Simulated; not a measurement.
## Cu2Ni: relaxing a made-up structure

Starting from a made-up structure for Cu2Ni, the aim is the relaxed cell, its shortest contacts and, where a second run follows, its electronic structure.

Calculated with an electronic-structure code; DFT, PBEsol, plane-wave PAW, files of the set soft_1, scalar-relativistic, ferromagnetic start, cell and ions relaxed at zero pressure; PAW set soft_1.

## 1. Starting point

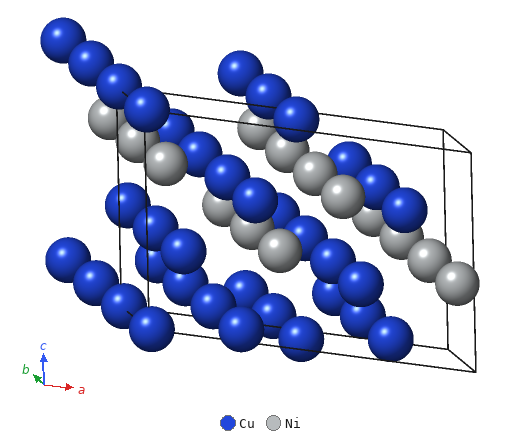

The starting structure, seen slightly off an axis (copper blue, nickel light grey). 1×3×1 cells are drawn. This picture shows the conventional cell, with its axes. Some periodic images of atoms are drawn too.

## 2. Relaxing cell and atoms

The guessed cell has no reason to be at equilibrium. It is relaxed with the atoms, within the space group of the guess.

Contents of input.yaml:

```yaml
crystal:
  lattice:
    - [4.382, -1.2925, 0.0]
    - [4.382, 1.2925, 0.0]
    - [-1.224785998, 0.0, 5.59859449]
  atoms:
    - { symbol: Cu, position: [0.7172, 0.7172, 0.9434], spin: 0.6 }
    - { symbol: Cu, position: [0.3472, 0.3472, 0.6663], spin: 0.6 }
    - { symbol: Cu, position: [0.6656, 0.6656, 0.3462], spin: 0.6 }
    - { symbol: Cu, position: [0.9918, 0.9918, 0.9963], spin: 0.6 }
    - { symbol: Ni, position: [0.0508, 0.0508, 0.6058], spin: 1.0 }
    - { symbol: Ni, position: [0.3958, 0.3958, 0.2777], spin: 1.0 }
magnetization:
  spin_polarized: true
kpoints:
  mp_grid: { grid: [11, 11, 5] }
scf:
  occupations: { method: fermi_dirac, width: 0.05 }
hamiltonian:
  xc: pbesol
  pseudopotentials: { kind: paw, paw: { folder: soft_1 }, xc_functional: pbe }
relax:
  f_tol: 0.015
  max_steps: 70
  cell: {}
output:
  forces: true
  stress: true
```

Started as:

```sh
> dft run input.yaml --threads 4 --pin off --max-ram 10240MiB --backend cpu --events-out ev --progress --plain --runs-dir out
```

Numbers of over 12 decimals in the logs are rounded to 6 here.

The log of the run:

```text
Engine: dft, aarch64-unknown-linux-gnu
Pseudopotentials: kind: paw
Pseudopotential: Cu, paw, valence charge 19, recommended cutoff 420 eV (normal), soft_1/Cu.paw
Pseudopotential: Ni, paw, valence charge 18, recommended cutoff 420 eV (normal), soft_1/Ni.paw
Functional definition: PBEsol
  exchange = pbesol_x
  correlation = pbesol_c
Crystal: 6 atoms, lattice volume = 63.418 Å³
Basis set: ecut = 420 eV, 1239 PW (Γ), exchange–correlation on 64×64×80 points (8 copies of the dense FFT grid, shifted against one another)
Bands: 70, of which v1, the nominal top of the filled ones, is band 56 counted from 1 (55 counted from 0)
Symmetry: 2 space group operations
Space group: Cm (ITA 8), of the structure as read, at distance tolerance 4.0e-5 Å
Magnetic group: BNS 8.32 (UNI 39), of the structure as read, at distance tolerance 4.0e-5 Å
k-points: 168 of 605 (time reversal used)
Non-local potential: Cu, projectors of the file, l = 0: 3, l = 1: 2, l = 2: 3, l = 3: 1
Non-local potential: Ni, projectors of the file, l = 0: 3, l = 1: 2, l = 2: 3, l = 3: 1
PAW form: soft (Blöchl's): semilocal exchange-correlation on the pseudo side does not see the compensation charge
PAW frozen core: Cu, regenerated for the run's functional, and the local potential with it (the file was generated under x = pbe(κ = 0.804, μ = 0.219515), c = pbe(β = 0.066725))
PAW frozen core: Ni, regenerated for the run's functional, and the local potential with it (the file was generated under x = pbe(κ = 0.804, μ = 0.219515), c = pbe(β = 0.066725))
PAW one-centre angular grid: Cu, 590 points (default); XC on 64 Gauss nodes
PAW one-centre angular grid: Ni, 590 points (default); XC on 64 Gauss nodes
Initial density: superposition of atomic densities (chi_scale 0.1, normalization cell)
Starting moments: Σ|m| = 4.4 μB on 6 of 6 sites
Initial wavefunctions: pseudopotential atomic-orbital guess
Functional: x = pbesol(κ = 0.804, μ = 0.123457), c = pbesol(β = 0.046)
SCF iter   1: F=—  HF=-37966.371546 eV  |F-HF|=—  |Δ(HF+E_count)|=         —  Δρ=1.81e-1 (↑1.80e-1 ↓1.81e-1)  dr2=5.80e1  dr2_m=5.98e-1  M=1.687 μB ∫|m|=1.735 μB  β_m=0.30  ethr=3.10e-3  ⟨swp⟩=4.9  Hψ=72467  notcnv=0  defer=379
Mixer restart at iter 1: flushing history
preconditioner: auto → Kerker (q_TF=auto, 3.000 Å⁻¹)  [metal: Δε(μ)=0.001 eV  Ē_g=10.377 eV  σ=0.050 eV  W_gap=0.01  n_scr=30 (ndim 8)  ℏωp=37.3 eV  f_vac=0.000  D(μ)=9.51/eV (n_scr^D=150)]
spin=Collinear: Kerker preconditioning applied to the charge; magnetization (m = ρ↑ − ρ↓) channel mixes plain (no charge-response kernel on spin).
SCF iter   2: F=—  HF=-37964.565458 eV  |F-HF|=—  |Δ(HF+E_count)|=    1.81e0  Δρ=4.11e-2 (↑4.11e-2 ↓3.03e-2)  dr2=2.20e0  dr2_m=3.54e-1  M=1.402 μB ∫|m|=1.574 μB  β_m=0.31  ethr=3.10e-3  ⟨swp⟩=3.2  Hψ=50954  notcnv=0  defer=1910
SCF iter   3: F=—  HF=-37963.920835 eV  |F-HF|=—  |Δ(HF+E_count)|=   6.45e-1  Δρ=5.03e-2 (↑4.12e-2 ↓5.03e-2)  dr2=5.51e0  dr2_m=3.47e-1  M=1.118 μB ∫|m|=1.289 μB  β_m=0.43  ethr=1.96e-3  ⟨swp⟩=2.0  Hψ=36656  notcnv=0  defer=2111
SCF iter   4: F=—  HF=-37964.375835 eV  |F-HF|=—  |Δ(HF+E_count)|=   4.55e-1  Δρ=2.46e-2 (↑2.46e-2 ↓2.11e-2)  dr2=9.87e-1  dr2_m=1.70e-1  M=0.679 μB ∫|m|=0.872 μB  β_m=0.46  ethr=1.96e-3  ⟨swp⟩=2.9  Hψ=37625  notcnv=0  defer=2110
SCF iter   5: F=—  HF=-37964.388624 eV  |F-HF|=—  |Δ(HF+E_count)|=   1.28e-2  Δρ=2.66e-2 (↑1.60e-2 ↓2.66e-2)  dr2=9.27e-1  dr2_m=1.28e-1  M=0.557 μB ∫|m|=0.745 μB  β_m=0.62  ethr=8.81e-4  ⟨swp⟩=2.2  Hψ=36625  notcnv=0  defer=2191
SCF iter   6: F=—  HF=-37964.603903 eV  |F-HF|=—  |Δ(HF+E_count)|=   2.15e-1  Δρ=2.93e-2 (↑2.41e-2 ↓2.93e-2)  dr2=1.12e0  dr2_m=4.86e-2  M=0.440 μB ∫|m|=0.574 μB  β_m=0.49  ethr=8.28e-4  ⟨swp⟩=2.1  Hψ=36314  notcnv=0  defer=2191
SCF iter   7: F=—  HF=-37964.451384 eV  |F-HF|=—  |Δ(HF+E_count)|=         —  Δρ=2.65e-2 (↑2.65e-2 ↓9.02e-3)  dr2=1.72e-1  dr2_m=1.71e-1  M=0.100 μB ∫|m|=0.161 μB  β_m=0.49  ethr=8.28e-4  ⟨swp⟩=2.0  Hψ=38522  notcnv=0  defer=2201
Mixer restart at iter 7: flushing history
SCF iter   8: F=—  HF=-37964.452998 eV  |F-HF|=—  |Δ(HF+E_count)|=   1.61e-3  Δρ=1.35e-2 (↑1.05e-2 ↓1.35e-2)  dr2=2.74e-2  dr2_m=6.96e-2  M=0.066 μB ∫|m|=0.110 μB  β_m=0.65  ethr=1.54e-4  ⟨swp⟩=2.8  Hψ=39000  notcnv=0  defer=2199
SCF iter   9: F=—  HF=-37964.464576 eV  |F-HF|=—  |Δ(HF+E_count)|=   1.16e-2  Δρ=1.27e-2 (↑1.27e-2 ↓3.99e-3)  dr2=9.44e-2  dr2_m=1.99e-2  M=0.035 μB ∫|m|=0.063 μB  β_m=0.72  ethr=2.44e-5  ⟨swp⟩=2.3  Hψ=48569  notcnv=0  defer=2190
SCF iter  10: F=—  HF=-37964.453809 eV  |F-HF|=—  |Δ(HF+E_count)|=   1.08e-2  Δρ=5.91e-3 (↑5.30e-3 ↓5.91e-3)  dr2=5.29e-2  dr2_m=1.61e-4  M=0.005 μB ∫|m|=0.013 μB  β_m=0.71  ethr=2.44e-5  ⟨swp⟩=2.0  Hψ=43952  notcnv=0  defer=2190
SCF iter  11: F=—  HF=-37964.453281 eV  |F-HF|=—  |Δ(HF+E_count)|=   5.29e-4  Δρ=4.92e-3 (↑4.47e-3 ↓4.92e-3)  dr2=3.72e-2  dr2_m=3.85e-5  M=0.004 μB ∫|m|=0.008 μB  β_m=0.54  ethr=2.44e-5  ⟨swp⟩=2.0  Hψ=46691  notcnv=0  defer=2196
SCF iter  12: F=—  HF=-37964.448604 eV  |F-HF|=—  |Δ(HF+E_count)|=   4.68e-3  Δρ=1.66e-3 (↑1.08e-3 ↓1.66e-3)  dr2=3.65e-3  dr2_m=6.07e-5  M=0.003 μB ∫|m|=0.006 μB  β_m=0.58  ethr=2.44e-5  ⟨swp⟩=2.1  Hψ=31421  notcnv=0  defer=2195
[...]
SCF 1 converged in 22 iterations: F = -37964.448466 eV  dr2 = 1.37e-8
  greatest PAW one-centre occupation: 1.001 electrons in one spin orbital (limit 2), on the Ni atom at site 4 (counted from 0), in its partial waves of l = 1
relax step   1: F+E_penalty+E_count = -37964.44846551 eV  Δ(F+E_penalty+E_count) = +0.000e0 eV  max|allowed force component| = 1.780e0 eV/Å  Δτ_max = 0.0000 Å  P = +10.927 GPa  Ω = 63.418 Å³  (22 SCF iters, dr2 threshold 1.00e-7 eV, accepted)
[... from here on, the SCF cycles and remarks between the steps are left out ...]
relax step   2: F+E_penalty+E_count = -37964.73903071 eV  Δ(F+E_penalty+E_count) = -2.906e-1 eV  max|allowed force component| = 1.148e0 eV/Å  Δτ_max = 0.0304 Å  P = +5.675 GPa  Ω = 64.408 Å³  energy of the carried Pulay correction = -7.076e-4 eV  (14 SCF iters, dr2 threshold 6.00e-7 eV, accepted)
relax step   3: F+E_penalty+E_count = -37964.95862952 eV  Δ(F+E_penalty+E_count) = -2.196e-1 eV  max|allowed force component| = 1.613e-1 eV/Å  Δτ_max = 0.1119 Å  P = +3.916 GPa  Ω = 64.412 Å³  energy of the carried Pulay correction = -7.104e-4 eV  (14 SCF iters, dr2 threshold 6.00e-7 eV, accepted)
relax step   4: F+E_penalty+E_count = -37964.97985346 eV  Δ(F+E_penalty+E_count) = -2.122e-2 eV  max|allowed force component| = 2.336e-2 eV/Å  Δτ_max = 0.0220 Å  P = -1.945 GPa  Ω = 66.347 Å³  energy of the carried Pulay correction = -2.063e-3 eV  (15 SCF iters, dr2 threshold 6.00e-7 eV, accepted)
relax step   5: F+E_penalty+E_count = -37964.98504396 eV  Δ(F+E_penalty+E_count) = -5.190e-3 eV  max|allowed force component| = 7.403e-3 eV/Å  Δτ_max = 0.0040 Å  P = +0.008 GPa  Ω = 65.656 Å³  energy of the carried Pulay correction = -1.585e-3 eV  (13 SCF iters, dr2 threshold 6.00e-7 eV, accepted)
relax step   6: F+E_penalty+E_count = -37964.98507068 eV  Δ(F+E_penalty+E_count) = -2.673e-5 eV  max|allowed force component| = 1.110e-3 eV/Å  Δτ_max = 0.0016 Å  P = +0.002 GPa  Ω = 65.657 Å³  energy of the carried Pulay correction = -1.585e-3 eV  (13 SCF iters, dr2 threshold 9.43e-9 eV, accepted)
relax step   7: F+E_penalty+E_count = -37964.98773662 eV  Δ(F+E_penalty+E_count) = -2.666e-3 eV  max|allowed force component| = 1.199e-3 eV/Å  Δτ_max = 0.0000 Å  P = +0.073 GPa  Ω = 65.657 Å³  stress off target by 2.14e-1 GPa  SCF on the basis re-selected at this cell (its energy is not comparable with the rows above)  (17 SCF iters)
relax step   8: F+E_penalty+E_count = -37964.98775540 eV  Δ(F+E_penalty+E_count) = -1.878e-5 eV  max|allowed force component| = 4.351e-4 eV/Å  Δτ_max = 0.0004 Å  P = +0.004 GPa  Ω = 65.682 Å³  energy of the carried Pulay correction = -1.464e-5 eV  (9 SCF iters, dr2 threshold 1.14e-7 eV, accepted)
relax step   9: F+E_penalty+E_count = -37964.98777108 eV  Δ(F+E_penalty+E_count) = -1.568e-5 eV  max|allowed force component| = 4.359e-4 eV/Å  Δτ_max = 0.0000 Å  P = +0.003 GPa  Ω = 65.682 Å³  stress off target by 1.32e-2 GPa  SCF on the basis re-selected at this cell (its energy is not comparable with the rows above)  (10 SCF iters)
basis re-selected at this cell: Δ(F+E_penalty+E_count) = -1.568e-5 eV, ΔP = -0.001 GPa vs the last step (what re-selecting the basis moved, of the pressure what is left beyond the Pulay correction that the steps carried, after the strain that the cell walked since its last selection, with what the two solves' SCF thresholds leave and, on support functions, any second-order correction that the steps lacked; it is no m [...]
SCF converged after 10 iterations
Magnetization: 0.0000 μB (56.0000 up, 56.0000 down)
Absolute magnetization: 0.0000 μB (∫|ρ↑−ρ↓|, with the PAW one-centre terms)
Spin contamination: 0.0000 ħ² per cell (⟨S²⟩ above its minimum at these occupations)
Per-site moments (μB) at R_I (Å): [(-9.87804429635325e-12, 1.025418), (-6.733207874411728e-10, 1.019113), (-5.352990720586911e-10, 1.019113), (-6.228687117675193e-10, 1.024730), (1.3421887878624639e-8, 1.006349), (1.067758828427217e-8, 1.006349)]
Free energy (F): -37964.987771 eV
Harris-Foulkes:  -37964.987771 eV  (|F-HF|=3.64e-11)
Internal energy: -37964.962819 eV  (E = F + TS)
E sigma→0 (E₀):  -37964.975295 eV
Entropy (-TS):   -0.024952 eV (-4.159 meV/atom)
Fermi energy:    17.576442 eV
--- Per-component energies (eV) ---
  E_band       = -1945.409346
  E_kinetic    = 1735.034046
  E_local      = -22966.872740  (includes V_loc(G=0)·N_el)
  E_nonlocal   = 3330.018095
  E_hartree    = 10376.993321
  E_xc         = -501.693802
  E_vxc        = -650.308432  (∫ρ·V_xc dr)
  E_paw        = -10355.689075  (= ΣΔE_a)
  E_vpaw       = -4147.272430  (= ΣTr[D̂ρ^β])
  E_aug_tail   = 0.005781  (compensation charges beyond the density's cutoff)
  E_ewald      = -19583.977835
  E_core_change = 1.219389  (= ΣΔE_core)
  E_smearing   = -0.024952  (= −TS)
  E_closure    = 0.000000  (closes the sum)
  Σ components = -37964.987771   (vs F -37964.987771, Δ=0.00e0)
--- Forces (eV/Å), atoms counted from 1 ---
  atom   1  Cu    -0.00015561     0.00000000    -0.00012255
  atom   2  Cu     0.00010960    -0.00000000     0.00005431
  atom   3  Cu    -0.00006413    -0.00000000    -0.00012608
  atom   4  Cu     0.00007210    -0.00000000     0.00025632
  atom   5  Ni    -0.00039801     0.00000000    -0.00031923
  atom   6  Ni     0.00043581     0.00000000     0.00025681
  max |Σ_I F_I| component: 4.08e-7 eV/Å
--- Stress (GPa, compression-positive) ---
        0.009358      -0.000000      -0.006663
       -0.000000      -0.001053       0.000000
       -0.006663       0.000000       0.001712
  P = ⅓ Tr σ = 0.0033 GPa (0.033 kbar)
--- Relaxed structure (7 steps of the walk, 7 accepted, 2 SCFs on fresh bases) ---
  F+E_penalty+E_count = -37964.98777108 eV   max|allowed force component| = 4.359e-4 eV/Å   (the final SCF, on the basis selected at the relaxed cell)
  cell:  # Å, volume = 65.6817 Å³
    - [4.624641, -1.242931, -0.136570]
    - [4.624641, 1.242931, -0.136570]
    - [-1.467092, -3.509700863262281e-17, 5.756657]
  atoms:
    - { symbol: Cu, position: [0.722129, 0.722129, 0.944651] }
    - { symbol: Cu, position: [0.333789, 0.333789, 0.666226] }
    - { symbol: Cu, position: [0.668018, 0.668018, 0.335168] }
    - { symbol: Cu, position: [0.999622, 0.999622, 1.000873] }
    - { symbol: Ni, position: [0.053549, 0.053549, 0.607500] }
    - { symbol: Ni, position: [0.391293, 0.391293, 0.281281] }
```

The job ended after 8.4 min (4 threads of Arm Neoverse V2, shared host; peak memory 1.2 GiB).

The steps of the relaxation:

```
step  energy less that of the first step (eV)  largest force component (eV/Å)  pressure (GPa)  volume (Å³)
   1                                   0.0000                          1.7800           10.93        63.42
   2                                  -0.2906                          1.1477            5.67        64.41
   3                                  -0.5102                          0.1613            3.92        64.41
   4                                  -0.5314                          0.0234           -1.94        66.35
   5                                  -0.5366                          0.0074            0.01        65.66
   6                                  -0.5366                          0.0011            0.00        65.66
  7*                                  -0.5393                          0.0012            0.07        65.66
   8                                  -0.5393                          0.0004            0.00        65.68
  9*                                  -0.5393                          0.0004            0.00        65.68
```

Relaxation steps marked * repeat the geometry before them on a plane-wave basis chosen anew for their cell, so energy and pressure can jump there.

Forces are held to the 2 operations that the run works with; a distortion that breaks them can't arise in this run.

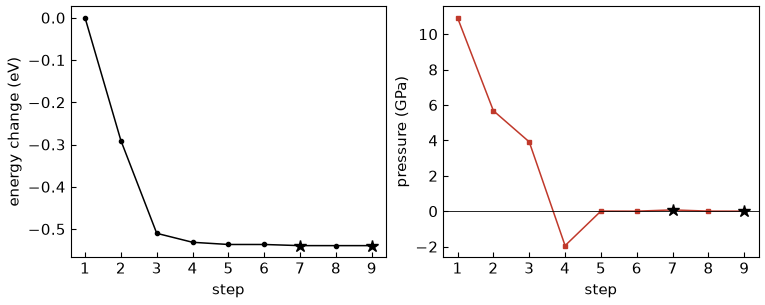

Energy and pressure along the relaxation. Stars mark steps on a basis chosen anew.

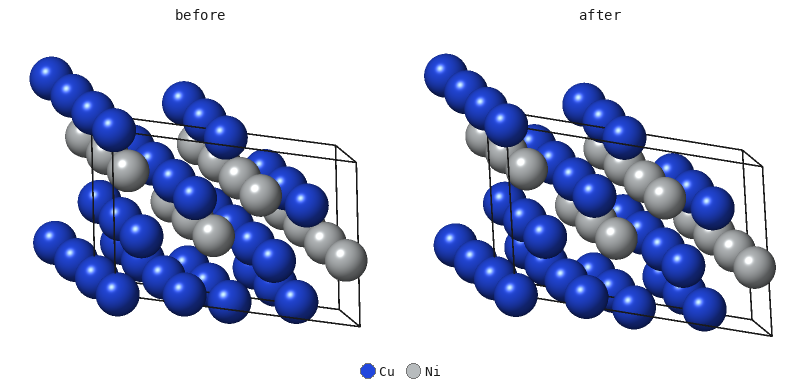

The structure before and after the relaxation, drawn at the same scale.

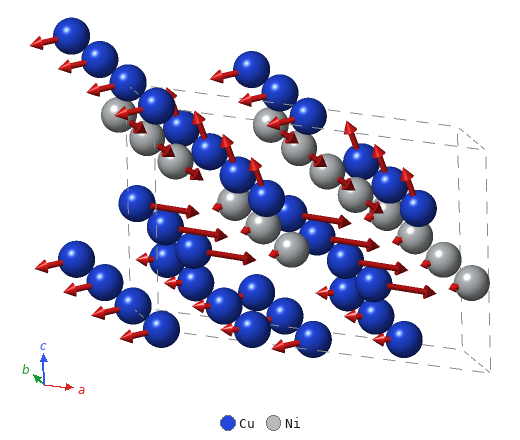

Displacements in the relaxation, exaggerated, measured against the changing cell; the longest in the cell stands for 0.12 Å. 1×3×1 conventional cells are drawn. Some periodic images of atoms are drawn too.

```
     cell as run  before   after  change
           a (Å)   4.569   4.791  +4.9 %
           b (Å)   4.569   4.791  +4.9 %
           c (Å)   5.731   5.941  +3.7 %
           α (°)  101.83  105.43  +3.5 %
           β (°)  101.83  105.43  +3.5 %
           γ (°)   32.87   30.07  -8.5 %
volume (Å³/atom)   10.57   10.95  +3.6 %
```

The atoms that moved most (Å, as changes of fractional coordinates times the final cell):

```
atom      dx     dy      dz  length
 Cu2  -0.124  0.000   0.003   0.124
 Cu3   0.039  0.000  -0.064   0.075
 Cu4   0.066  0.000   0.024   0.070
 Ni6  -0.047  0.000   0.022   0.052
 Cu1   0.044  0.000   0.006   0.044
 Ni5   0.023  0.000   0.009   0.025
```

Final coordinates:

```cif
data_structure
_symmetry_space_group_name_H-M 'P 1'
_symmetry_Int_Tables_number 1
_cell_length_a 4.7907
_cell_length_b 4.7907
_cell_length_c 5.9407
_cell_angle_alpha 105.428
_cell_angle_beta 105.428
_cell_angle_gamma 30.074
_cell_volume 65.68
loop_
_atom_site_label
_atom_site_type_symbol
_atom_site_fract_x
_atom_site_fract_y
_atom_site_fract_z
_atom_site_occupancy
Cu1 Cu 0.72213 0.72213 0.94465 1
Cu2 Cu 0.33379 0.33379 0.66623 1
Cu3 Cu 0.66802 0.66802 0.33517 1
Cu4 Cu 0.99962 0.99962 0.00087 1
Ni5 Ni 0.05355 0.05355 0.60750 1
Ni6 Ni 0.39129 0.39129 0.28128 1
```

This step gave:

- free energy: -37964.9878 eV
- energy at zero smearing: -37964.9753 eV
- smearing term TS: 0.02495 eV
- Fermi energy: 17.58 eV
- electrons: 112
- symmetry operations: 2
- pressure: 0.003339 GPa

The shortest distance of each pair, which need not be the same contact before and after:

```
 pair  guess (Å)  relaxed (Å)
Ni–Ni      2.441        2.440
Cu–Cu      2.360        2.471
Cu–Ni      2.289        2.487
```

The relaxation ends with a largest force component of 4.4e-4 eV/Å and a pressure of 0.00 GPa. The starting moments have collapsed: the run ends non-magnetic.

## 3. Summary of results

| Quantity | Value |
| --- | --- |
| space group, relaxed | Cm |
| conventional cell | a = 9.253, b = 2.486, c = 5.941 Å; α = 90.0°, β = 106.0°, γ = 90.0° |
| volume per atom | 10.95 Å³ (guess 10.57) |
| total moment | 0.00 μB in the cell of 6 atoms |

What this shows: Cu2Ni relaxes to Cm with a = 9.253, b = 2.486 and c = 5.941 Å. The guessed volume was 3 % too small. The space group Cm was held in the relaxation, so the end point is a stationary structure within it and may be a saddle against distortions or other arrangements. The moments died out from this one start and weren't seeded again at the relaxed cell. Mesh and cutoff weren't tested. No dispersion term is used, so weakly bound directions may come out too long. Nothing here tests whether the compound is stable against decomposition.

[Logs are printed without paths, hosts, clocks, repeated set-up lines and the standing remarks that a program may print on its own settings, such as how far it seeks lower states.]

[Hosts, paths, dates, database ids (printed as entryN), source tags and the programs' standing remarks are cut or masked in the printed files.]
